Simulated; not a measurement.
# Twisted fluorographene monolayer on bilayer, 27.80° (156 atoms): a short ab initio trajectory, part 2 of 3

Wanted: a short trajectory of twisted fluorographene monolayer on bilayer, 27.80° (156 atoms) with its pair distributions.

Kohn-Sham DFT, RPBE+D4, PAW (set soft_2), plane waves.

The cell: 78 C and 78 F. Sampling is at Γ alone, for a cell whose shortest periodic width is 8 Å.

So far. Step 2 (Single point at the start): The r.m.s. force component of 0.40 eV/Å sets the starting point.

### Step 3. Dynamics started at 400 K

A Langevin thermostat couples each atom to a heat bath, at the price of damped dynamics. The time step is 1.0 fs.

Contents of input.yaml:

```yaml
crystal:
  lattice:
    - [9.3744, 0.0, 0.0]
    - [-4.6872, 8.11847, 0.0]
    - [0.0, 0.0, 31.44]
  atoms:
    [... the 156 atom lines of step 2 ...]
kpoints:
  mp_grid: { grid: [1, 1, 1] }
hamiltonian:
  xc: rpbe
  dispersion: d4
scf:
  occupations: { method: fixed }
output:
  forces: true
md:
  timestep: 1.0
  n_steps: 100
  ensemble: nvt_langevin
  temperature: 400
  initial_velocities: maxwell_boltzmann
  seed: 9065
```

Started as:

```sh
> dft run input.yaml --threads 4 --pin off --max-ram 8192MiB --backend cpu --events-out ev --progress --plain --runs-dir out
```

Numbers of over 12 decimals in the logs are rounded to 6 here.

The program printed:

```text
Warning: md: disabling space-group detection — thermal motion breaks the input geometry's symmetry, so no spatial operation reduces the k-mesh or symmetrises the density; time reversal is kept, so that k and −k are solved as one point where they differ and the mesh holds both, and exact exchange and, on two spinor components, a DFT+U term hold to it where the run has them: [...]
[...]
Crystal: 156 atoms, lattice volume = 2392.766 Å³
Basis set: ecut = 420 eV, 46761 PW (Γ), exchange–correlation on 128×128×432 points (8 copies of the dense FFT grid, shifted against one another)
Bands: 585, of which v1, the nominal top of the filled ones, is band 429 counted from 1 (428 counted from 0)
Symmetry: 1 space group operations
k-points: 1
[...]
SCF iter   1: F=—  HF=-82834.834488 eV  |F-HF|=—  |Δ(HF+E_count)|=         —  Δρ=8.31e-3  dr2=7.60e-1  ethr=1.77e-3  ⟨swp⟩=6.0  Hψ=2150  notcnv=0  defer=154
[...]
SCF iter   9: F=-82834.680482 eV  HF=-82834.680482 eV  |F-HF|=3.16e-9  |Δ(HF+E_count)|=   6.82e-8  Δρ=1.31e-6  dr2=3.99e-8  ethr=1.17e-11  ⟨swp⟩=4.0  Hψ=1777  notcnv=0
SCF 1 converged in 9 iterations: F = -82834.680482 eV  dr2 = 3.99e-8
[...]
md step     0: t =     0.00 fs  T =   397.4 K  F+E_penalty+E_count = -82834.68048159 eV  E_kin = 8.014120 eV  (9 SCF iters)
[... from here on, the SCF cycles and remarks between the steps are left out ...]
md step     1: t =     1.00 fs  T =   389.6 K  F+E_penalty+E_count = -82834.51975651 eV  E_kin = 7.856637 eV  (8 SCF iters)
md step     2: t =     2.00 fs  T =   371.0 K  F+E_penalty+E_count = -82834.08945646 eV  E_kin = 7.480584 eV  (8 SCF iters)
md step     3: t =     3.00 fs  T =   342.3 K  F+E_penalty+E_count = -82833.46047898 eV  E_kin = 6.901693 eV  (8 SCF iters)
md step     4: t =     4.00 fs  T =   310.6 K  F+E_penalty+E_count = -82832.72961237 eV  E_kin = 6.262266 eV  (7 SCF iters)
md step     5: t =     5.00 fs  T =   272.9 K  F+E_penalty+E_count = -82831.99642600 eV  E_kin = 5.503341 eV  (6 SCF iters)
md step     6: t =     6.00 fs  T =   243.3 K  F+E_penalty+E_count = -82831.36324586 eV  E_kin = 4.905999 eV  (5 SCF iters)
md step     7: t =     7.00 fs  T =   226.8 K  F+E_penalty+E_count = -82830.89970858 eV  E_kin = 4.574251 eV  (5 SCF iters)
md step     8: t =     8.00 fs  T =   217.9 K  F+E_penalty+E_count = -82830.63115836 eV  E_kin = 4.394728 eV  (6 SCF iters)
md step     9: t =     9.00 fs  T =   213.5 K  F+E_penalty+E_count = -82830.55290274 eV  E_kin = 4.304242 eV  (6 SCF iters)
md step    10: t =    10.00 fs  T =   226.3 K  F+E_penalty+E_count = -82830.63117440 eV  E_kin = 4.563031 eV  (7 SCF iters)
md step    11: t =    11.00 fs  T =   237.9 K  F+E_penalty+E_count = -82830.80917825 eV  E_kin = 4.796859 eV  (5 SCF iters)
md step    12: t =    12.00 fs  T =   254.4 K  F+E_penalty+E_count = -82831.01319172 eV  E_kin = 5.129256 eV  (5 SCF iters)
md step    13: t =    13.00 fs  T =   273.1 K  F+E_penalty+E_count = -82831.17898258 eV  E_kin = 5.507215 eV  (5 SCF iters)
md step    14: t =    14.00 fs  T =   269.3 K  F+E_penalty+E_count = -82831.24679938 eV  E_kin = 5.429916 eV  (5 SCF iters)
md step    15: t =    15.00 fs  T =   272.1 K  F+E_penalty+E_count = -82831.17733494 eV  E_kin = 5.485847 eV  (6 SCF iters)
md step    16: t =    16.00 fs  T =   259.4 K  F+E_penalty+E_count = -82830.97191828 eV  E_kin = 5.231585 eV  (5 SCF iters)
md step    17: t =    17.00 fs  T =   250.3 K  F+E_penalty+E_count = -82830.65804158 eV  E_kin = 5.047831 eV  (5 SCF iters)
md step    18: t =    18.00 fs  T =   227.5 K  F+E_penalty+E_count = -82830.27207254 eV  E_kin = 4.587399 eV  (5 SCF iters)
md step    19: t =    19.00 fs  T =   211.9 K  F+E_penalty+E_count = -82829.86342859 eV  E_kin = 4.272120 eV  (5 SCF iters)
md step    20: t =    20.00 fs  T =   199.8 K  F+E_penalty+E_count = -82829.49533511 eV  E_kin = 4.029515 eV  (7 SCF iters)
md step    21: t =    21.00 fs  T =   193.2 K  F+E_penalty+E_count = -82829.23328927 eV  E_kin = 3.895101 eV  (5 SCF iters)
md step    22: t =    22.00 fs  T =   191.2 K  F+E_penalty+E_count = -82829.10541384 eV  E_kin = 3.854985 eV  (6 SCF iters)
md step    23: t =    23.00 fs  T =   197.4 K  F+E_penalty+E_count = -82829.11122654 eV  E_kin = 3.981072 eV  (5 SCF iters)
md step    24: t =    24.00 fs  T =   204.3 K  F+E_penalty+E_count = -82829.23485001 eV  E_kin = 4.119562 eV  (5 SCF iters)
md step    25: t =    25.00 fs  T =   223.9 K  F+E_penalty+E_count = -82829.45455853 eV  E_kin = 4.514152 eV  (6 SCF iters)
md step    26: t =    26.00 fs  T =   242.3 K  F+E_penalty+E_count = -82829.69543872 eV  E_kin = 4.886185 eV  (6 SCF iters)
md step    27: t =    27.00 fs  T =   257.6 K  F+E_penalty+E_count = -82829.88997418 eV  E_kin = 5.194494 eV  (6 SCF iters)
md step    28: t =    28.00 fs  T =   266.8 K  F+E_penalty+E_count = -82830.00296094 eV  E_kin = 5.379155 eV  (5 SCF iters)
md step    29: t =    29.00 fs  T =   264.7 K  F+E_penalty+E_count = -82830.01340927 eV  E_kin = 5.337304 eV  (5 SCF iters)
md step    30: t =    30.00 fs  T =   261.1 K  F+E_penalty+E_count = -82829.92585540 eV  E_kin = 5.265277 eV  (8 SCF iters)
md step    31: t =    31.00 fs  T =   260.1 K  F+E_penalty+E_count = -82829.75395458 eV  E_kin = 5.244101 eV  (5 SCF iters)
md step    32: t =    32.00 fs  T =   257.3 K  F+E_penalty+E_count = -82829.51928081 eV  E_kin = 5.187860 eV  (5 SCF iters)
md step    33: t =    33.00 fs  T =   238.5 K  F+E_penalty+E_count = -82829.27238504 eV  E_kin = 4.809922 eV  (5 SCF iters, 3 dispersion substeps)
md step    34: t =    34.00 fs  T =   237.3 K  F+E_penalty+E_count = -82829.05959385 eV  E_kin = 4.785738 eV  (5 SCF iters, 3 dispersion substeps)
md step    35: t =    35.00 fs  T =   227.9 K  F+E_penalty+E_count = -82828.90460684 eV  E_kin = 4.596244 eV  (5 SCF iters, 3 dispersion substeps)
md step    36: t =    36.00 fs  T =   223.7 K  F+E_penalty+E_count = -82828.83815630 eV  E_kin = 4.510195 eV  (5 SCF iters, 3 dispersion substeps)
md step    37: t =    37.00 fs  T =   227.0 K  F+E_penalty+E_count = -82828.84844920 eV  E_kin = 4.577819 eV  (6 SCF iters, 3 dispersion substeps)
md step    38: t =    38.00 fs  T =   236.0 K  F+E_penalty+E_count = -82828.92848422 eV  E_kin = 4.759739 eV  (5 SCF iters, 3 dispersion substeps)
md step    39: t =    39.00 fs  T =   248.8 K  F+E_penalty+E_count = -82829.09286878 eV  E_kin = 5.016263 eV  (6 SCF iters, 3 dispersion substeps)
md step    40: t =    40.00 fs  T =   269.2 K  F+E_penalty+E_count = -82829.32429108 eV  E_kin = 5.429176 eV  (8 SCF iters, 3 dispersion substeps)
md step    41: t =    41.00 fs  T =   281.0 K  F+E_penalty+E_count = -82829.57940963 eV  E_kin = 5.666127 eV  (5 SCF iters, 3 dispersion substeps)
md step    42: t =    42.00 fs  T =   297.5 K  F+E_penalty+E_count = -82829.82647702 eV  E_kin = 5.999479 eV  (5 SCF iters, 3 dispersion substeps)
md step    43: t =    43.00 fs  T =   313.6 K  F+E_penalty+E_count = -82830.03436981 eV  E_kin = 6.323408 eV  (5 SCF iters, 3 dispersion substeps)
md step    44: t =    44.00 fs  T =   325.9 K  F+E_penalty+E_count = -82830.16985808 eV  E_kin = 6.572037 eV  (5 SCF iters, 3 dispersion substeps)
md step    45: t =    45.00 fs  T =   334.1 K  F+E_penalty+E_count = -82830.21617827 eV  E_kin = 6.737032 eV  (6 SCF iters, 3 dispersion substeps)
md step    46: t =    46.00 fs  T =   333.6 K  F+E_penalty+E_count = -82830.17314973 eV  E_kin = 6.727118 eV  (6 SCF iters, 3 dispersion substeps)
md step    47: t =    47.00 fs  T =   337.2 K  F+E_penalty+E_count = -82830.04255800 eV  E_kin = 6.799652 eV  (6 SCF iters, 3 dispersion substeps)
md step    48: t =    48.00 fs  T =   329.2 K  F+E_penalty+E_count = -82829.85369558 eV  E_kin = 6.637616 eV  (6 SCF iters, 3 dispersion substeps)
md step    49: t =    49.00 fs  T =   319.9 K  F+E_penalty+E_count = -82829.64222989 eV  E_kin = 6.450816 eV  (5 SCF iters, 3 dispersion substeps)
md step    50: t =    50.00 fs  T =   307.2 K  F+E_penalty+E_count = -82829.43835104 eV  E_kin = 6.193647 eV  (8 SCF iters, 3 dispersion substeps)
md step    51: t =    51.00 fs  T =   302.1 K  F+E_penalty+E_count = -82829.28331457 eV  E_kin = 6.092103 eV  (6 SCF iters, 3 dispersion substeps)
md step    52: t =    52.00 fs  T =   300.9 K  F+E_penalty+E_count = -82829.18664998 eV  E_kin = 6.067357 eV  (5 SCF iters, 3 dispersion substeps)
md step    53: t =    53.00 fs  T =   305.1 K  F+E_penalty+E_count = -82829.12488883 eV  E_kin = 6.152548 eV  (6 SCF iters, 3 dispersion substeps)
md step    54: t =    54.00 fs  T =   308.3 K  F+E_penalty+E_count = -82829.09040643 eV  E_kin = 6.216406 eV  (5 SCF iters, 3 dispersion substeps)
md step    55: t =    55.00 fs  T =   308.4 K  F+E_penalty+E_count = -82829.08306878 eV  E_kin = 6.218921 eV  (5 SCF iters, 3 dispersion substeps)
md step    56: t =    56.00 fs  T =   308.4 K  F+E_penalty+E_count = -82829.10162137 eV  E_kin = 6.219757 eV  (6 SCF iters, 3 dispersion substeps)
[...]
md step    93: t =    93.00 fs  T =   353.0 K  F+E_penalty+E_count = -82828.78748567 eV  E_kin = 7.117543 eV  (6 SCF iters, 3 dispersion substeps)
md step    94: t =    94.00 fs  T =   330.8 K  F+E_penalty+E_count = -82828.48948888 eV  E_kin = 6.671026 eV  (5 SCF iters, 3 dispersion substeps)
md step    95: t =    95.00 fs  T =   318.9 K  F+E_penalty+E_count = -82828.15824603 eV  E_kin = 6.430016 eV  (5 SCF iters, 3 dispersion substeps)
md step    96: t =    96.00 fs  T =   301.4 K  F+E_penalty+E_count = -82827.84714281 eV  E_kin = 6.078478 eV  (6 SCF iters, 3 dispersion substeps)
md step    97: t =    97.00 fs  T =   289.1 K  F+E_penalty+E_count = -82827.61479142 eV  E_kin = 5.830196 eV  (6 SCF iters, 3 dispersion substeps)
md step    98: t =    98.00 fs  T =   284.2 K  F+E_penalty+E_count = -82827.50654762 eV  E_kin = 5.730180 eV  (6 SCF iters, 3 dispersion substeps)
md step    99: t =    99.00 fs  T =   291.1 K  F+E_penalty+E_count = -82827.52711437 eV  E_kin = 5.870539 eV  (5 SCF iters, 3 dispersion substeps)
md step   100: t =   100.00 fs  T =   302.0 K  F+E_penalty+E_count = -82827.64758741 eV  E_kin = 6.089736 eV  (8 SCF iters, 3 dispersion substeps)
SCF converged after 8 iterations
Free energy (F): -82827.647587 eV
[...]
Internal energy: -82827.647587 eV  (E = F + TS)
E sigma→0 (E₀):  -82827.647587 eV
Fermi energy:    -0.431649 eV
[...]
--- Forces (eV/Å), atoms counted from 1 ---
  atom   1  C     -1.58842951     0.70313564    -1.41783040
  atom   2  C      0.80373846     0.97036156     1.73786490
  atom   3  F      0.58748032    -0.29992821     1.03604705
  atom   4  F     -0.15334097    -0.11132687    -0.20379066
  atom   5  C      1.70442607     1.22841396    -0.83320031
  atom   6  C     -0.09345416    -0.81752067     1.05218185
  atom   7  F      0.12019009     0.26080864     1.11401235
  atom   8  F      0.01378623    -0.25722944    -0.64108005
  atom   9  C      0.35934297    -2.91342079    -1.27330125
  atom  10  C      0.66711426     1.65496887    -1.17098591
  atom  11  F     -0.20295644     0.55624605     1.12385478
  atom  12  F     -0.05479040    -0.81452235     0.57980987
  atom  13  C      0.66377519    -0.47884552    -0.57256848
  atom  14  C      2.10242592     1.59757226     1.03884658
[...]
atom 155  F      0.08206425     0.81167650    -1.35885892
  atom 156  F      0.48127493    -1.09409022     1.27374283
  max |Σ_I F_I| component: 2.33e-4 eV/Å
--- MD trajectory: 100 steps, t = 0.0 → 100.0 fs ---
  final state: T = 302.0 K   F+E_penalty+E_count = -82827.64758741 eV   E_kin = 6.089736 eV
```

Wall time 37 min (4 threads of Arm Neoverse V2, shared host); peak memory 3.5 GiB; 2.4 h of CPU time.

The program notes that it switched symmetry off.

The trajectory, sampled:

| time (fs) | T (K) | potential (meV/atom) |
| --- | --- | --- |
| 0.0 | 397 | 0.0 |
| 7.0 | 227 | 24.2 |
| 13.0 | 273 | 22.4 |
| 20.0 | 200 | 33.2 |
| 27.0 | 258 | 30.7 |
| 33.0 | 239 | 34.7 |
| 40.0 | 269 | 34.3 |
| 47.0 | 337 | 29.7 |
| 53.0 | 305 | 35.6 |
| 60.0 | 318 | 34.5 |
| 67.0 | 341 | 34.9 |
| 73.0 | 345 | 34.2 |
| 80.0 | 292 | 41.4 |
| 87.0 | 325 | 40.0 |
| 93.0 | 353 | 37.8 |
| 100.0 | 302 | 45.1 |

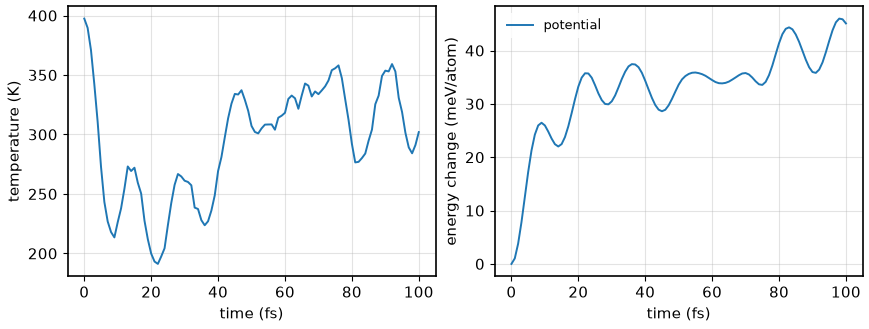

Temperature and energies against time.

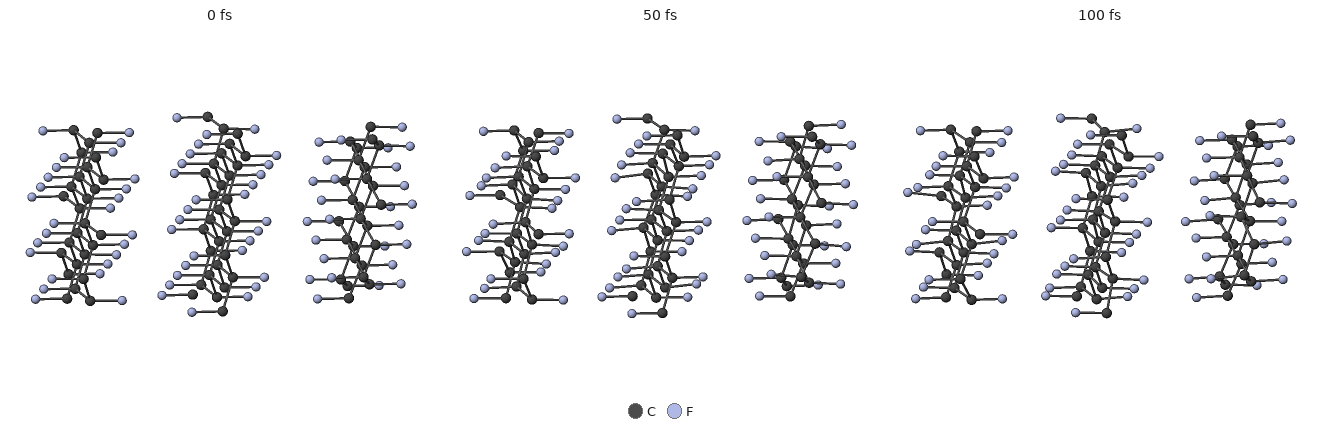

3 frames of the run.

Mean square displacement from the first frame to the last: C 0.012 Å², F 0.020 Å².

Table of mean square displacement by time lag:

| time lag (fs) | C (Å²) | F (Å²) |
| --- | --- | --- |
| 1.0 | 6.4e-5 | 3.6e-5 |
| 7.0 | 0.00266 | 0.00163 |
| 11.0 | 0.00526 | 0.00374 |
| 17.0 | 0.00771 | 0.00777 |
| 23.0 | 0.00771 | 0.0122 |
| 27.0 | 0.00737 | 0.0151 |
| 33.0 | 0.00796 | 0.0192 |
| 39.0 | 0.00966 | 0.0228 |
| 43.0 | 0.0106 | 0.0248 |
| 50.0 | 0.0108 | 0.0272 |

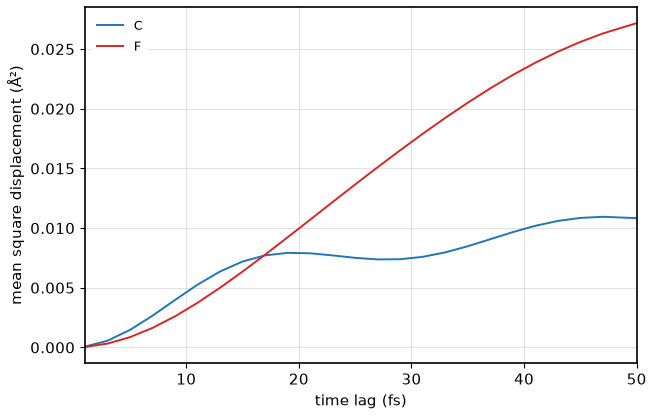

Mean square displacement against time lag.

Over the second half of 100 fs the temperature averages 321 K with swings of 23 K r.m.s. From first frame to last F has the largest mean square displacement, 0.020 Å² at the end; the farthest move is 0.25 Å. The mean temperature of 321 K lies well off the 400 K of the input, so the thermostat hasn't yet brought the run to equilibrium. The run spans 0.10 ps, too short for its means to be equilibrium values.

### Step 4. Distances and neighbours late in the run

The g(r) is a mean over the second half; what follows it is taken at the last frame.

Bonds before and after, by the cutoffs listed below:

| pair | bonds before | bonds after | mean before (Å) | mean after (Å) | spread before (Å) | spread after (Å) |
| --- | --- | --- | --- | --- | --- | --- |
| C-C | 117 | 117 | 1.578 | 1.578 | 0.015 | 0.043 |
| C-F | 78 | 78 | 1.377 | 1.384 | 0.014 | 0.034 |

Mean of 14 frames; normalised to the volume that the atoms fill. Pair distribution functions g(r), in bins of 0.2 Å:

| r (Å) | total | C-C | C-F | F-F |
| --- | --- | --- | --- | --- |
| 1.30 | 1.41 | 0.00 | 2.82 | 0.00 |
| 1.50 | 1.85 | 5.80 | 0.80 | 0.00 |
| 1.70 | 0.61 | 2.44 | 0.00 | 0.00 |
| 1.90 | 0.00 | 0.00 | 0.00 | 0.00 |
| 2.10 | 0.00 | 0.00 | 0.00 | 0.00 |
| 2.30 | 0.95 | 0.00 | 1.85 | 0.09 |
| 2.50 | 2.40 | 3.08 | 1.73 | 3.05 |
| 2.70 | 1.55 | 3.01 | 0.15 | 2.90 |
| 2.90 | 1.95 | 0.42 | 3.59 | 0.20 |
| 3.10 | 1.03 | 1.80 | 1.02 | 0.31 |
| 3.30 | 0.18 | 0.00 | 0.08 | 0.57 |
| 3.50 | 0.92 | 0.00 | 1.22 | 1.26 |
| 3.70 | 0.34 | 0.00 | 0.36 | 0.66 |
| 3.90 | 0.36 | 1.25 | 0.00 | 0.17 |
| 4.10 | 0.43 | 1.32 | 0.02 | 0.37 |
| 4.30 | 0.90 | 0.02 | 1.29 | 1.01 |
| 4.50 | 1.73 | 1.96 | 1.45 | 2.06 |
| 4.70 | 0.99 | 0.04 | 1.68 | 0.55 |
| 4.90 | 0.46 | 0.00 | 0.59 | 0.65 |
| 5.10 | 0.91 | 0.76 | 0.42 | 2.05 |
| 5.30 | 1.15 | 1.09 | 1.17 | 1.15 |
| 5.50 | 0.74 | 1.07 | 0.91 | 0.10 |
| 5.70 | 0.77 | 0.13 | 1.42 | 0.10 |
| 5.90 | 0.44 | 0.39 | 0.62 | 0.12 |
| 6.10 | 0.48 | 0.56 | 0.43 | 0.52 |
| 6.30 | 0.86 | 0.64 | 0.74 | 1.32 |
| 6.50 | 0.50 | 1.11 | 0.19 | 0.52 |
| 6.70 | 0.74 | 0.73 | 0.63 | 0.96 |

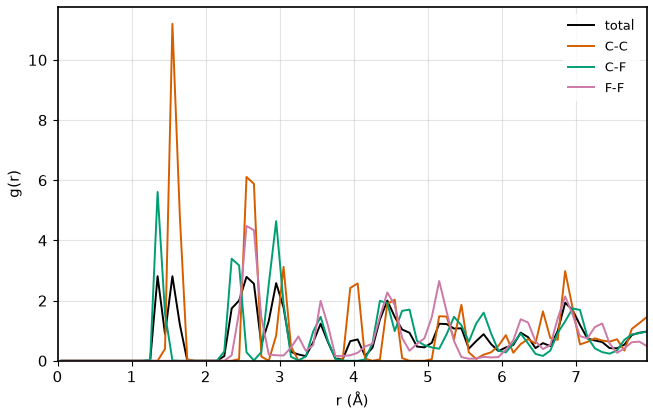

Pair distribution functions.

Bonds by pair of elements; cutoffs follow the first minimum of g(r), held within bounds set by covalent radii, and pairs that aren't listed don't count as bonded:

| pair A-B | cutoff (Å) | bonds | mean length (Å) | spread (Å) | shortest (Å) | B about A | A about B |
| --- | --- | --- | --- | --- | --- | --- | --- |
| C-C | 1.85 | 117 | 1.58 | 0.043 | 1.47 | 3 | 3 |
| C-F | 1.62 | 78 | 1.38 | 0.034 | 1.33 | 1 | 1 |

How many atoms have how many bonded neighbours:

| element | mean | 1 | 4 |
| --- | --- | --- | --- |
| C | 4 | 0 | 78 |
| F | 1 | 78 | 0 |

Bond angles, per cent of each kind in bins of 5°:

| angle (°) | C-C-C | C-C-F |
| --- | --- | --- |
| 95–100 | 0.0 | 1.7 |
| 100–105 | 0.0 | 21.4 |
| 105–110 | 34.2 | 47.9 |
| 110–115 | 59.8 | 26.9 |
| 115–120 | 6.0 | 2.1 |

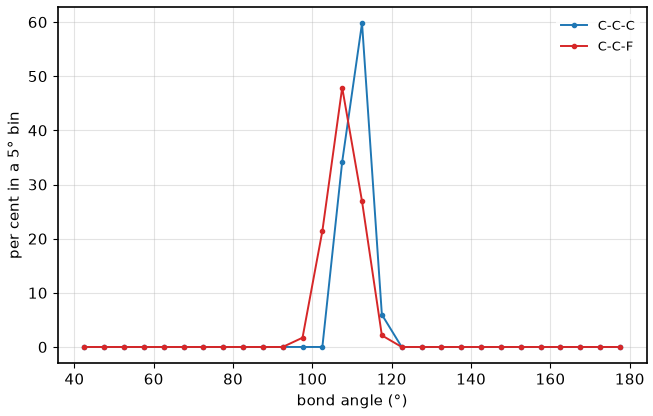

Distributions of the most common bond angles.

Bond angles (no mean is given where the spread exceeds 20°):

| angle | count | mean (°) | spread (°) |
| --- | --- | --- | --- |
| C-C-C | 234 | 111 | 2.4 |
| C-C-F | 234 | 108 | 3.6 |

With the cutoffs above, all C atoms have 4 and all F atoms have 1 bonded neighbour. The C-C-C angle averages 111° with a spread of 2°.

(Part 2 of 3 ends here.)

[Logs are printed without paths, hosts, clocks, repeated set-up lines and the standing remarks that a program may print on its own settings, such as how far it seeks lower states.]

[Hosts, paths, dates, database ids (printed as entryN), source tags and the programs' standing remarks are cut or masked in the printed files.]
